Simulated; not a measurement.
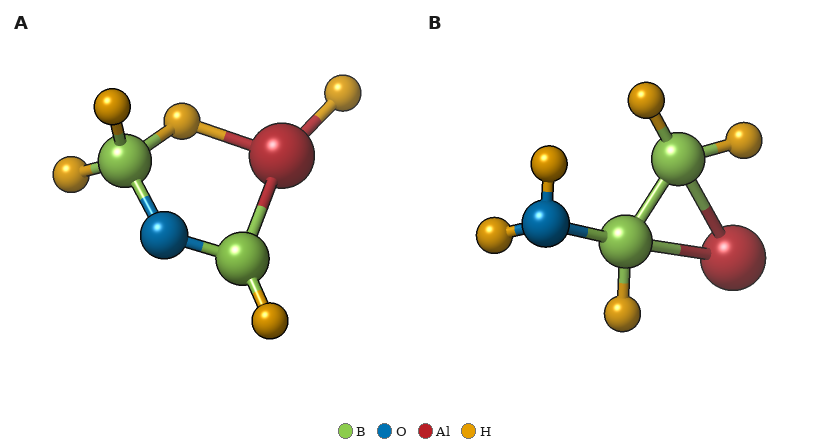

2 stationary structures of one formula. Geometries: PBE0-D4/def2-TZVP. Electronic energies: B3LYP-D4/def2-TZVPP, without zero-point energy. No frequency run is at hand to confirm each as a minimum. Each is one conformer, not always the lowest.

> Which structure is the most stable?

A is lowest; B lies 2.385 eV above it.

Give E(B) − E(A) in eV at these levels too: B3LYP-D4/def2-TZVPP; RHF-CCSD(T) (frozen core)/def2-TZVPP; ωB97M-V/def2-TZVPP; PBE0-D4/def2-TZVP; r2SCAN-D4/def2-TZVPP; PBE0-D4/def2-TZVPP; PBE-D4/def2-TZVPP.

```csv
level,E(B) − E(A) (eV)
B3LYP-D4/def2-TZVPP,+2.385
RHF-CCSD(T) (frozen core)/def2-TZVPP,+2.230
ωB97M-V/def2-TZVPP,+2.150
PBE0-D4/def2-TZVP,+2.146
r2SCAN-D4/def2-TZVPP,+2.227
PBE0-D4/def2-TZVPP,+2.073
PBE-D4/def2-TZVPP,+1.975
```

Time and hardware: 14 timed runs behind this (inputs of 9 atoms) needed 2.5 s to 3.2 min of wall time each (median 4.3 s), on 2 threads of Intel Xeon Platinum 8259CL. The hosts were shared, so the times are rough. The program was a development build.
